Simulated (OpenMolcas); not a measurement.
## Run report: AlNH$_{3}$O, excited-state calculation (part 1 of 4)

AlNH$_{3}$O, multiplicity 2, computed with MC-PDFT (ftBLYP)/ANO-XS-VDZP, DKH2 (OpenMolcas 26.06).

The geometry comes from this level: PBE0-D4/def2-TZVP.

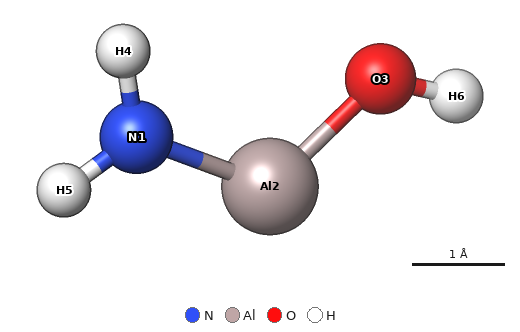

**Figure 1.** The structure as given in the input (ball-and-stick view, seen at a tilt; atoms are numbered from 1 in the order of the input). Sticks mark near contacts. Bond lengths as drawn: Al–N 1.77 Å, Al–O 1.71 Å, H–N 1.01 Å and H–O 0.96 Å.

**Input file**
```
&gateway
  xbas
  N.ANO-XS-VDZP
  Al.ANO-XS-VDZP
  O.ANO-XS-VDZP
  H.ANO-XS-VDZP
  End of Basis
  zmat
  N1
  Al2 1 1.769025
  O3 2 1.705439 1 116.07671
  H4 1 1.008658 2 124.12916 3 -0.00199
  H5 1 1.006125 4 110.91983 2 179.99754
  H6 3 0.95553 2 122.80363 1 -179.99891
  End of ZMAT
  ricd
  finite

&seward
  relativistic=R02E00

&rasscf
  fileorb=$CurrDir/step2.RasOrb
  spin=2
  nactel=3 0 0
  inactive=14
  ras2=3
  ciroot=3 3 1
  orblisting=Few
  cmsi

&mcpdft
  ksdft=FT:BLYP
  mspdft
```

Launched with:
```bash
export MOLCAS_MEM=1860
pymolcas step5.input > step5.log
```

**The program's output**
```
--- Start Module: gateway ---

                                              &GATEWAY

                       available to each process: 1.9 GB of memory, 1 thread

++    Symmetry information:
      ---------------------

                    Character Table for C1

                             E
                    a        1  x, y, xy, Rz, z, xz, Ry, yz, Rx, I
--

++    Basis set information:
      ----------------------

      Basis set label: N.ANO-XS...3S2P1D.

      Electronic valence basis set:
      ------------------
      Associated Effective Charge   7.000000 au
      Associated Actual Charge      7.000000 au
      Nuclear Model: Finite nucleus - Gaussian distribution
        Gaussian exponent, Xi/bohr**(-2):  6.28656E+08

      Shell  nPrim  nBasis  Cartesian Spherical Contaminant
         s       8       3        X
         p       4       2        X
         d       1       1                 X

      Basis set label: AL.ANO-XS...4S3P1D.

      Electronic valence basis set:
      ------------------
      Associated Effective Charge  13.000000 au
      Associated Actual Charge     13.000000 au
      Nuclear Model: Finite nucleus - Gaussian distribution
        Gaussian exponent, Xi/bohr**(-2):  4.43360E+08

      Shell  nPrim  nBasis  Cartesian Spherical Contaminant
         s      11       4        X
         p       7       3        X
         d       1       1                 X

      Basis set label: O.ANO-XS...3S2P1D.

      Electronic valence basis set:
      ------------------
      Associated Effective Charge   8.000000 au
      Associated Actual Charge      8.000000 au
      Nuclear Model: Finite nucleus - Gaussian distribution
        Gaussian exponent, Xi/bohr**(-2):  5.86314E+08

      Shell  nPrim  nBasis  Cartesian Spherical Contaminant
         s       8       3        X
         p       4       2        X
         d       1       1                 X

      Basis set label: H.ANO-XS...2S1P.

      Electronic valence basis set:
      ------------------
      Associated Effective Charge   1.000000 au
      Associated Actual Charge      1.000000 au
      Nuclear Model: Finite nucleus - Gaussian distribution
        Gaussian exponent, Xi/bohr**(-2):  2.12482E+09

      Shell  nPrim  nBasis  Cartesian Spherical Contaminant
         s       4       2        X
         p       1       1        X
--

++    Molecular structure info:
      -------------------------

                    ************************************************
                    **** Cartesian Coordinates / bohr, angstrom ****
                    ************************************************

     Center  Label                x              y              z                     x              y              z
        1      N1               0.000000       0.000000       0.000000              0.000000       0.000000       0.000000
        2      AL2              0.000000       0.000000       3.342973              0.000000       0.000000       1.769025
        3      O3               2.894751       0.000000       4.759638              1.531836       0.000000       2.518692
        4      H4               1.577811       0.000055      -1.069430              0.834942       0.000029      -0.565918
        5      H5              -1.558386       0.000022      -1.089209             -0.824662       0.000012      -0.576385
        6      H6               3.106264      -0.000029       6.552897              1.643764      -0.000015       3.467644

                    ***************************************
                    *    InterNuclear Distances / bohr    *
                    ***************************************

               1 N1            2 AL2           3 O3            4 H4            5 H5            6 H6
    1 N1       0.000000
    2 AL2      3.342973        0.000000
    3 O3       5.570793        3.222813        0.000000
    4 H4       1.906087        4.686020        5.975982        0.000000
    5 H5       1.901301        4.698170        7.351152        3.136260        0.000000
    6 H6       7.251851        4.466821        1.805690        7.774062        8.953254        0.000000

                    *******************************************
                    *    InterNuclear Distances / angstrom    *
                    *******************************************

               1 N1            2 AL2           3 O3            4 H4            5 H5            6 H6
    1 N1       0.000000
    2 AL2      1.769025        0.000000
    3 O3       2.947937        1.705439        0.000000
    4 H4       1.008658        2.479735        3.162353        0.000000
    5 H5       1.006125        2.486165        3.890062        1.659637        0.000000
    6 H6       3.837514        2.363740        0.955530        4.113856        4.737858        0.000000

                    **************************************
                    *    Valence Bond Angles / degree    *
                    **************************************
                          Atom centers                 Phi
                      4 H4       1 N1       5 H5       110.92
--

            Nuclear Potential Energy             93.73122665 au

--- Stop Module: gateway /rc=_RC_ALL_IS_WELL_ ---

--- Start Module: seward ---

                                              &SEWARD

                       available to each process: 1.9 GB of memory, 1 thread

               SEWARD will generate:
                  Multipole Moment integrals up to order  2
                  Kinetic Energy integrals
                  Nuclear Attraction integrals (finite nuclei - Gaussian type)
                  One-Electron Hamiltonian integrals
                  Velocity integrals
                  Relativistic Douglas-Kroll-Hess integrals:
                    - Parametrization         : EXP
                    - DKH order of Hamiltonian: 2
                    - DKH order of Properties : 0
                         - multipole moment operators
                         - electric potential operators
                         - contact operators
                  Orbital angular momentum around (  0.8241   0.0000   2.8458 )
                  Velocity quadrupole around (  0.8241   0.0000   2.8458 )
                  RI decomposed two-electron repulsion integrals stored Cholesky style
                   - acCD auxiliary basis
                   - CD Threshold:   1.00E-04

                   Integrals are discarded if absolute value <: 1.00E-14
                   Integral cutoff threshold is set to       <: 1.00E-16

            Nuclear Potential Energy             93.73122665 au

      Basis set specifications :
      Symmetry species         a
      Basis functions           61

--- Stop Module: seward /rc=_RC_ALL_IS_WELL_ ---
--- Module seward spent 1 second ---

--- Start Module: rasscf ---

                                              &RASSCF

                       available to each process: 1.9 GB of memory, 1 thread

      Header of the ONEINT file:
      --------------------------

      OrdInt status: non-squared

      Cartesian coordinates in angstrom:
      -----------------------------------------------------
      No.  Label        X            Y            Z
      -----------------------------------------------------
       1   N1         0.00000000   0.00000000   0.00000000
       2   AL2        0.00000000   0.00000000   1.76902500
       3   O3         1.53183611   0.00000000   2.51869181
       4   H4         0.83494177   0.00002900  -0.56591801
       5   H5        -0.82466248   0.00001171  -0.57638469
       6   H6         1.64376437  -0.00001528   3.46764367
      -----------------------------------------------------
      Nuclear repulsion energy =   93.73122665

++    Wave function specifications:
      -----------------------------

      Number of closed shell electrons          28
      Number of electrons in active shells       3
      Max number of holes in RAS1 space          0
      Max nr of electrons in RAS3 space          0
      Number of inactive orbitals               14
      Number of active orbitals                  3
      Number of secondary orbitals              44
      Spin quantum number                      0.5
      State symmetry                             1
--

++    Orbital specifications:
      -----------------------

      Symmetry species                           1
                                                 a
      Frozen orbitals                            0
      Inactive orbitals                         14
      Active orbitals                            3
      RAS1 orbitals                              0
      RAS2 orbitals                              3
      RAS3 orbitals                              0
      Secondary orbitals                        44
      Deleted orbitals                           0
      Number of basis functions                 61
--

++    CI expansion specifications:
      ----------------------------

      Number of CSFs                             8
      Number of determinants                     9
      Number of root(s) required                 3
      Root chosen for geometry opt.              3
      CI roots used                              1     2     3
      weights                                0.333 0.333 0.333
      highest root included in the CI            3
      max. size of the explicit Hamiltonian      8
--

++    Optimization specifications:
      ----------------------------

      RASSCF algorithm: LK RI/DF
      Maximum number of macro iterations       200
      Maximum number of SX iterations          100
      Threshold for RASSCF energy            1.000E-08
      Threshold for max MO rotation          1.000E-01
      Threshold for max BLB element          1.000E-04
      Level shift parameter                  5.000E-01
      Make Quasi-Newton update
--

      The MO-coefficients are taken from the file:
      step2.RasOrb
      Title: RASSCF average (pseudo-natural) orbitals

      Total molecular charge    0.00

      ************************************************************************************************************************
      *                                            Wave function control section                                             *
      ************************************************************************************************************************

                                         RASSCF iterations: Energy and convergence statistics
                                         ----------------------------------------------------

          iter iter root      energy       change     param      element    value   shift minimum  type update hh:mm:ss
 Nr of preliminary CI iterations:   1
        1   1    3    0  -373.42582190    0.00E+00   2.35E-06   14  17 1 -2.47E-06   0.34   0.00    SX    NO    0:00:00
        2   1    2    0  -373.42582190   -6.00E-11   1.34E-06   14  17 1 -1.54E-06   0.34   0.00    SX    NO    0:00:00
        3   1    2    0  -373.42582190    6.88E-12   7.58E-07   14  17 1 -9.11E-07   0.34   0.00    SX    NO    0:00:00
        4   1    2    0  -373.42582190   -2.13E-11   4.32E-07   14  17 1 -5.57E-07   0.34   0.00    SX    NO    0:00:00
      Convergence after  4 iterations
        5   1    2    0  -373.42582190   -4.95E-12   4.32E-07   14  17 1 -3.36E-07   0.34   0.00    SX    NO    0:00:00

    CMS INTERMEDIATE-STATE OPTIMIZATION
     START MATRIX          XMS INTERMEDIATE STATES
     OPT ALGO                               NEWTON
     Q_a-a THRESHOLD                      1.00E-08
     GRAD  THRESHOLD                      1.00E-10
     MAX CYCLES                                100
     MIN CYCLES                                  5
 =======================================================================
      Cycle       Q_a-a        Difference  # Pos.     Largest    Step
                                           Hessian    Gradient   Scaled
 -----------------------------------------------------------------------
         0      5.03916978     0.00E+000      0     0.0000E+000   1.0
         1      5.03917234     2.56E-006      1     2.2516E-003   1.0
         2      5.03917234     1.63E-012      1     6.4591E-007   1.0
         3      5.03917234     6.52E-012      1     1.2918E-006   1.0
         4      5.03917234     2.61E-011      1     2.5836E-006   1.0
         5      5.03917234     1.04E-010      1     5.1673E-006   1.0
         6      5.03917234     4.17E-010      1     1.0335E-005   1.0
         7      5.03917234     1.67E-009      1     2.0669E-005   1.0
         8      5.03917235     6.68E-009      1     4.1338E-005   1.0
         9      5.03917238     2.67E-008      1     8.2676E-005   1.0
        10      5.03917248     1.07E-007      1     1.6535E-004   1.0
        11      5.03917291     4.27E-007      1     3.3071E-004   1.0
        12      5.03917462     1.71E-006      1     6.6141E-004   1.0
        13      5.03918146     6.84E-006      1     1.3228E-003   1.0
        14      5.03920881     2.73E-005      1     2.6454E-003   1.0
        15      5.03931824     1.09E-004      1     5.2895E-003   1.0
        16      5.03975653     4.38E-004      1     1.0568E-002   1.0
        17      5.04151855     1.76E-003      1     2.1050E-002   1.0
        18      5.04870560     7.19E-003      1     4.1393E-002   1.0
        19      5.07819201     2.95E-002      1     7.6582E-002   1.0
        20      5.08571285     7.52E-003      0     7.4762E-002   1.0
        21      5.08716112     1.45E-003      0     3.2666E-002   1.0
        22      5.08716376     2.64E-006      0     1.4052E-003   1.0
        23      5.08716376     1.89E-013      0     4.8227E-007   1.0
        24      5.08716376    -1.78E-015      0     5.2263E-014   1.0
    CONVERGENCE REACHED
 =======================================================================

 =======================================================================

           Do_Rotate.txt is found in scratch directory.
           Following properties are for CMS intermediate states.

 =======================================================================

      ************************************************************************************************************************
                                                      Wave function printout:
                       occupation of active orbitals, and spin coupling of open shells (u,d: Spin up or down)
      ************************************************************************************************************************

      Note: transformation to natural orbitals
      has been made, which may change the order of the CSFs.

      printout of CI-coefficients larger than  0.05 for root  1
      energy=    -373.441692
      conf/sym  111     Coeff  Weight
             1  2u0  -0.70255 0.49358
             3  20u  -0.70609 0.49857
             4  udu   0.06500 0.00423

      printout of CI-coefficients larger than  0.05 for root  2
      energy=    -373.394084
      conf/sym  111     Coeff  Weight
             2  u20  -0.97020 0.94128
             3  20u   0.05118 0.00262
             5  02u  -0.13234 0.01751
             7  u02   0.19643 0.03859

      printout of CI-coefficients larger than  0.05 for root  3
      energy=    -373.441689
      conf/sym  111     Coeff  Weight
             1  2u0  -0.70255 0.49358
             3  20u   0.70610 0.49857
             4  udu   0.06500 0.00423

      Natural orbitals and occupation numbers for root  1
      sym 1:   1.993649   0.006274   1.000078

      Natural orbitals and occupation numbers for root  2
      sym 1:   1.000610   1.917591   0.081800

      Natural orbitals and occupation numbers for root  3
      sym 1:   1.993651   0.006271   1.000078

      ************************************************************************************************************************
      *                                                    Final results                                                     *
      ************************************************************************************************************************

++    Final optimization conditions:
      ------------------------------

      Average CI energy                            -373.42582190
      RASSCF energy for state  3                   -373.44168948
      Super-CI energy                                -0.00000000
      RASSCF energy change                           -0.00000000
      Max change in MO coefficients              -5.825E-07
      Max non-diagonal density matrix element     4.323E-07
      Maximum BLB matrix element                 -3.356E-07
      (orbital pair  14,  17 in symmetry   1)
      Norm of electronic gradient            1.693E-01
--

      Final state energy(ies):
      ------------------------

::    RASSCF root number  1 Total energy:   -373.44169201
::    RASSCF root number  2 Total energy:   -373.39408420
::    RASSCF root number  3 Total energy:   -373.44168948

++    Molecular orbitals:
      -------------------

      Pseudonatural active orbitals and approximate occupation numbers

      Molecular orbitals for symmetry species 1: a

      Orbital                 1         2         3         4         5         6         7         8         9        10
      Energy           -58.5946  -20.5245  -15.5938   -4.9063   -3.2001   -3.1995   -3.1987   -1.2840   -1.1519   -0.6877
      Occ. No.           2.0000    2.0000    2.0000    2.0000    2.0000    2.0000    2.0000    2.0000    2.0000    2.0000
```

The OpenMolcas run behind this (6 atoms in its input) took 8.4 s of wall time on one thread of Intel Xeon Platinum 8259CL (Skylake/Cascade Lake). The host was shared with other jobs.
